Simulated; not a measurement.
# Residual resistivity of an alloy: Ir(111) with 4 layers of random Ir-Pt, 2x2, part 2 of 2

Wanted: resistance against the alloy's length, first Ir(111) with 4 layers of random Ir-Pt, 2x2.

unnamed code; plane-wave DFT, PBE, PAW files; ballistic transport by layer matching (Landauer), zero bias; PAW set soft_1.

So far. Step 3 (With 8 alloy layers): Over the solved energies the transmission per spin lies between 3.10 and 3.18, out of 5.94 channels of the lead on average (up to 6.14).

## Step 4: With 12 alloy layers

System of this step: Ir(111) with 12 layers of random Ir-Pt, 2x2. The cell holds 72 atoms: 36 Ir and 36 Pt. Cell: a = 5.430 Å, b = 5.430 Å, c = 39.900 Å, α = 90.0°, β = 90.0°, γ = 120.0°. It derives from Ir. Regions: lead, 24 atoms (24 Ir); scattering region, 48 atoms (36 Pt and 12 Ir). The structure is stacked along c, and the current runs across the ab planes.

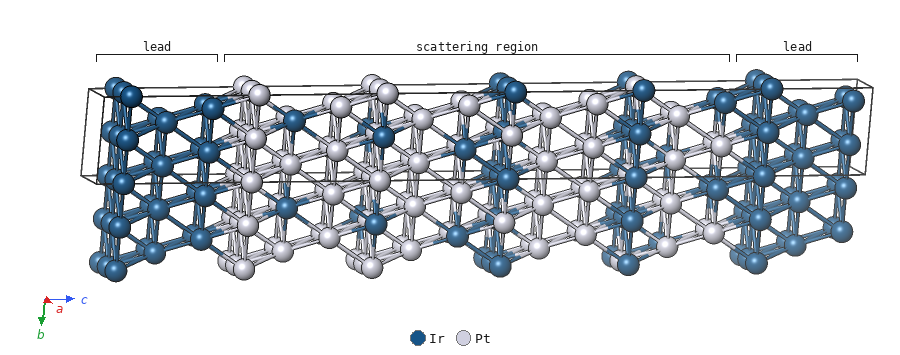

The cell of this step (iridium blue, platinum light grey). 1×2×1 cells are drawn. Some periodic images of atoms are drawn too.

input.yaml reads:

```yaml
crystal:
  lattice:
    - [5.4297315514, 0.0, 0.0]
    - [-2.7148657757, 4.7022854592, 0.0]
    - [0.0, 0.0, 39.9002152235]
  atoms:
    - { symbol: Ir, position: [0.0, 0.0, 0.0277777778] }
    - { symbol: Ir, position: [0.0, 0.5, 0.0277777778] }
    - { symbol: Ir, position: [0.5, 0.0, 0.0277777778] }
    - { symbol: Ir, position: [0.5, 0.5, 0.0277777778] }
    - { symbol: Ir, position: [0.1666666667, 0.3333333333, 0.0833333333] }
    - { symbol: Ir, position: [0.1666666667, 0.8333333333, 0.0833333333] }
    - { symbol: Ir, position: [0.6666666667, 0.3333333333, 0.0833333333] }
    - { symbol: Ir, position: [0.6666666667, 0.8333333333, 0.0833333333] }
    - { symbol: Ir, position: [0.3333333333, 0.1666666667, 0.1388888889] }
    - { symbol: Ir, position: [0.3333333333, 0.6666666667, 0.1388888889] }
    - { symbol: Ir, position: [0.8333333333, 0.1666666667, 0.1388888889] }
    - { symbol: Ir, position: [0.8333333333, 0.6666666667, 0.1388888889] }
    - { symbol: Pt, position: [0.0, 0.0, 0.1944444444] }
    - { symbol: Pt, position: [0.0, 0.5, 0.1944444444] }
    - { symbol: Pt, position: [0.5, 0.0, 0.1944444444] }
    - { symbol: Pt, position: [0.5, 0.5, 0.1944444444] }
    - { symbol: Pt, position: [0.1666666667, 0.3333333333, 0.25] }
    - { symbol: Pt, position: [0.1666666667, 0.8333333333, 0.25] }
    - { symbol: Ir, position: [0.6666666667, 0.3333333333, 0.25] }
    - { symbol: Pt, position: [0.6666666667, 0.8333333333, 0.25] }
    - { symbol: Pt, position: [0.3333333333, 0.1666666667, 0.3055555556] }
    - { symbol: Pt, position: [0.3333333333, 0.6666666667, 0.3055555556] }
    - { symbol: Pt, position: [0.8333333333, 0.1666666667, 0.3055555556] }
    - { symbol: Pt, position: [0.8333333333, 0.6666666667, 0.3055555556] }
    - { symbol: Pt, position: [0.0, 0.0, 0.3611111111] }
    - { symbol: Ir, position: [0.0, 0.5, 0.3611111111] }
    - { symbol: Pt, position: [0.5, 0.0, 0.3611111111] }
    - { symbol: Pt, position: [0.5, 0.5, 0.3611111111] }
    - { symbol: Pt, position: [0.1666666667, 0.3333333333, 0.4166666667] }
    - { symbol: Pt, position: [0.1666666667, 0.8333333333, 0.4166666667] }
    - { symbol: Pt, position: [0.6666666667, 0.3333333333, 0.4166666667] }
    - { symbol: Pt, position: [0.6666666667, 0.8333333333, 0.4166666667] }
    - { symbol: Pt, position: [0.3333333333, 0.1666666667, 0.4722222222] }
    - { symbol: Pt, position: [0.3333333333, 0.6666666667, 0.4722222222] }
    - { symbol: Pt, position: [0.8333333333, 0.1666666667, 0.4722222222] }
    - { symbol: Ir, position: [0.8333333333, 0.6666666667, 0.4722222222] }
    - { symbol: Ir, position: [0.0, 0.0, 0.5277777778] }
    - { symbol: Pt, position: [0.0, 0.5, 0.5277777778] }
    - { symbol: Ir, position: [0.5, 0.0, 0.5277777778] }
    - { symbol: Ir, position: [0.5, 0.5, 0.5277777778] }
    - { symbol: Pt, position: [0.1666666667, 0.3333333333, 0.5833333333] }
    - { symbol: Pt, position: [0.1666666667, 0.8333333333, 0.5833333333] }
    - { symbol: Pt, position: [0.6666666667, 0.3333333333, 0.5833333333] }
    - { symbol: Pt, position: [0.6666666667, 0.8333333333, 0.5833333333] }
    - { symbol: Pt, position: [0.3333333333, 0.1666666667, 0.6388888889] }
    - { symbol: Pt, position: [0.3333333333, 0.6666666667, 0.6388888889] }
    - { symbol: Pt, position: [0.8333333333, 0.1666666667, 0.6388888889] }
    - { symbol: Pt, position: [0.8333333333, 0.6666666667, 0.6388888889] }
    - { symbol: Ir, position: [0.0, 0.0, 0.6944444444] }
    - { symbol: Ir, position: [0.0, 0.5, 0.6944444444] }
    - { symbol: Pt, position: [0.5, 0.0, 0.6944444444] }
    - { symbol: Ir, position: [0.5, 0.5, 0.6944444444] }
    - { symbol: Pt, position: [0.1666666667, 0.3333333333, 0.75] }
    - { symbol: Ir, position: [0.1666666667, 0.8333333333, 0.75] }
    - { symbol: Pt, position: [0.6666666667, 0.3333333333, 0.75] }
    - { symbol: Pt, position: [0.6666666667, 0.8333333333, 0.75] }
    - { symbol: Ir, position: [0.3333333333, 0.1666666667, 0.8055555556] }
    - { symbol: Pt, position: [0.3333333333, 0.6666666667, 0.8055555556] }
    - { symbol: Ir, position: [0.8333333333, 0.1666666667, 0.8055555556] }
    - { symbol: Pt, position: [0.8333333333, 0.6666666667, 0.8055555556] }
    - { symbol: Ir, position: [0.0, 0.0, 0.8611111111] }
    - { symbol: Ir, position: [0.0, 0.5, 0.8611111111] }
    - { symbol: Ir, position: [0.5, 0.0, 0.8611111111] }
    - { symbol: Ir, position: [0.5, 0.5, 0.8611111111] }
    - { symbol: Ir, position: [0.1666666667, 0.3333333333, 0.9166666667] }
    - { symbol: Ir, position: [0.1666666667, 0.8333333333, 0.9166666667] }
    - { symbol: Ir, position: [0.6666666667, 0.3333333333, 0.9166666667] }
    - { symbol: Ir, position: [0.6666666667, 0.8333333333, 0.9166666667] }
    - { symbol: Ir, position: [0.3333333333, 0.1666666667, 0.9722222222] }
    - { symbol: Ir, position: [0.3333333333, 0.6666666667, 0.9722222222] }
    - { symbol: Ir, position: [0.8333333333, 0.1666666667, 0.9722222222] }
    - { symbol: Ir, position: [0.8333333333, 0.6666666667, 0.9722222222] }
kpoints:
  mp_grid: { grid: [5, 5, 1] }
hamiltonian:
  xc: pbe
  pseudopotentials: { kind: paw, paw: { folder: soft_1 } }
scf:
  occupations: { method: fermi_dirac, width: 0.1 }
output:
  transmission:
    leads: [[0, 4]]
    kmesh: [10, 10]
    e_range: [-0.05, 0.05]
    de: 0.05
  write_potential: true
  write_density: true
  volumetric_format: npy
```

Launch:

```
$ dft run input.yaml --threads 4 --pin off --max-ram 15360MiB --backend cpu --events-out ev --progress --plain --runs-dir out
```

Numbers of over 12 decimals in the logs are rounded to 6 here.

The program printed:

```text
[...]
Crystal: 72 atoms, lattice volume = 1018.738 Å³
Basis set: ecut = 420 eV, 19879 PW (Γ)
Bands: 756, of which v1, the nominal top of the filled ones, is band 630 counted from 1 (629 counted from 0)
Symmetry: 1 space group operations
[...]
k-points: 13 of 25 (time reversal used)
[...]
SCF iter   1: F=—  HF=-880691.673045 eV  |F-HF|=—  |Δ(HF+E_count)|=         —  Δρ=1.91e-1  dr2=1.62e4  ethr=3.10e-3  ⟨swp⟩=5.0  Hψ=30936  notcnv=0  defer=191
[...]
SCF iter  12: F=-880609.041600 eV  HF=-880609.041600 eV  |F-HF|=5.51e-8  |Δ(HF+E_count)|=   9.20e-9  Δρ=3.98e-7  dr2=5.59e-8  ethr=7.94e-12  ⟨swp⟩=8.8  Hψ=30187  notcnv=0
SCF 1 converged in 12 iterations: F = -880609.041600 eV  dr2 = 5.59e-8
[...]
transmission: 376 of 3744 steps passed
transmission: 751 of 3744 steps passed
[...]
transmission: 3744 of 3744 steps passed
SCF converged after 12 iterations
Free energy (F): -880609.041600 eV
[...]
Internal energy: -880606.089822 eV  (E = F + TS)
E sigma→0 (E₀):  -880607.565711 eV
Entropy (-TS):   -2.951779 eV (-40.997 meV/atom)
Fermi energy:    25.676216 eV
[...]
--- Band table (eV; the first three rows and the last of 13) ---
  k-point 0: bands = [... 626 lower, 26.1262, 26.1386, 26.1875, 26.2065, 26.2506, 26.2592, 26.2790, 26.2999, ... 122 higher]
  k-point 1: bands = [... 626 lower, 25.8544, 25.8743, 25.8798, 25.8917, 25.9015, 25.9099, 25.9253, 25.9405, ... 122 higher]
  k-point 2: bands = [... 626 lower, 25.4660, 25.5061, 25.5236, 25.5683, 25.5771, 25.5920, 25.6273, 25.6338, ... 122 higher]
  k-point 12: bands = [... 626 lower, 25.5886, 25.6017, 25.6213, 25.6438, 25.6745, 25.6806, 25.7002, 25.7260, ... 122 higher]
--- Transmission ---
  basis      : 223 plane waves across, 72 finite elements along
  points     : 52, standing for a mesh of 10 x 10
[...]
channels       : 5.780000e0 a spin
[...]
junction   : crystal 0 to crystal 0, 0.70 to 38.38 Å
    transmission   : 2.762870e0 a spin
[...]
```

The job ended after 23 min (4 threads of Arm Neoverse V2, shared host; peak memory 7.8 GiB; 88 min of CPU time).

This step gave:

- free energy: -880609.0416 eV
- energy at zero smearing: -880607.5657 eV
- Fermi energy: 25.68 eV
- transmission per spin nearest the Fermi level: 2.763
- step of the lead's potential: 18.8 meV

Per spin. Transmission, zone mean against energy, zero at the Fermi level:

| energy (eV) | transmission, zone mean |
| --- | --- |
| -0.0500 | 2.79 |
| 0.0000 | 2.76 |
| 0.0500 | 2.80 |

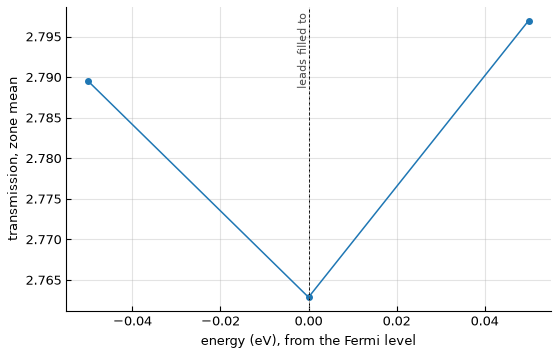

Transmission, zone mean, plotted against energy.

Over the solved energies the transmission per spin lies between 2.76 and 2.80, out of 5.94 channels of the lead on average (up to 6.14).

## Step 5: The fit

This step: plane-wave DFT, PBE, PAW files; ballistic transport by layer matching (Landauer), zero bias; residual resistivity from the slope of the area resistance, atoms on the host's lattice; PAW set soft_1.

This step gave:

| Property | Result |
| --- | --- |
| resistivity | 15.52 µΩ cm |
| intercept | 0.2181 fΩ m² |
| scatter about the fit | 0.002400 fΩ m² |

Resistance, by row:

| run | length (Å) | T | channels N | RA (fΩ m²) |
| --- | --- | --- | --- | --- |
| n4 | 8.867 | 3.665 | 6.047 | 0.354 |
| n8 | 17.73 | 3.134 | 5.94 | 0.4967 |
| n12 | 26.6 | 2.783 | 5.94 | 0.6293 |

Table of area resistance by length of the alloy:

| length of the alloy (Å) | area resistance (fΩ m²) |
| --- | --- |
| 8.87 | 0.354 |
| 17.73 | 0.497 |
| 26.60 | 0.629 |

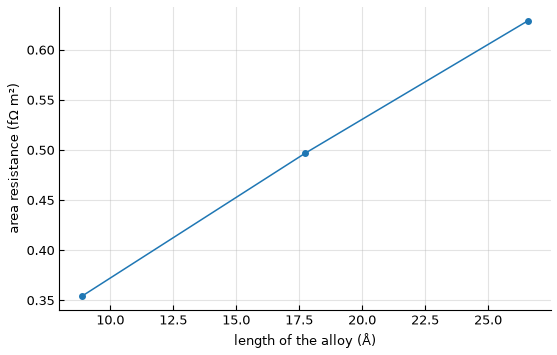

Area resistance, plotted against length of the alloy.

The area resistance goes from 0.35 to 0.63 fΩ m² between 8.9 and 26.6 Å, a slope of 16 µΩ cm.

By hand from the end points: (0.6293 − 0.3540) fΩ m² / (26.60 − 8.87) Å = 16 µΩ cm, since 1 fΩ m² per Å is 1000 µΩ cm.

## Step 6: Summary of results

```yaml
resistivity_from_the_slope: 15.5 µΩ cm
area_resistance_over_8p87_a: 0.354 fΩ m²
area_resistance_over_17p7_a: 0.497 fΩ m²
area_resistance_over_26p6_a: 0.629 fΩ m²
```

What this shows: The slope gives 16 µΩ cm. The points scatter by 0.0024 fΩ m² about the line, with one random draw a length in a 2x2 cell, so the slope is a rough value. The lead's own channel count moves between the runs (6.05, 5.94 and 5.94), which shifts RA and the slope too. Read with a model of isotropic scattering on a spherical Fermi surface and the lead's 1.8×10¹⁵ S/m², this slope means a mean free path near 27 Å (a rough figure, since the alloy's own channel count differs); over these lengths the model's slope is 1.04 times its bulk resistivity, which would be 15 µΩ cm. The atoms sit on the host's lattice, so scattering by size misfit is left out. Spin-orbit coupling is left out, which matters for Ir and Pt.

[Logs are printed without paths, hosts, clocks, repeated set-up lines and the standing remarks that a program may print on its own settings, such as how far it seeks lower states.]

[Hosts, paths, dates, database ids (printed as entryN), source tags and the programs' standing remarks are cut or masked in the printed files.]
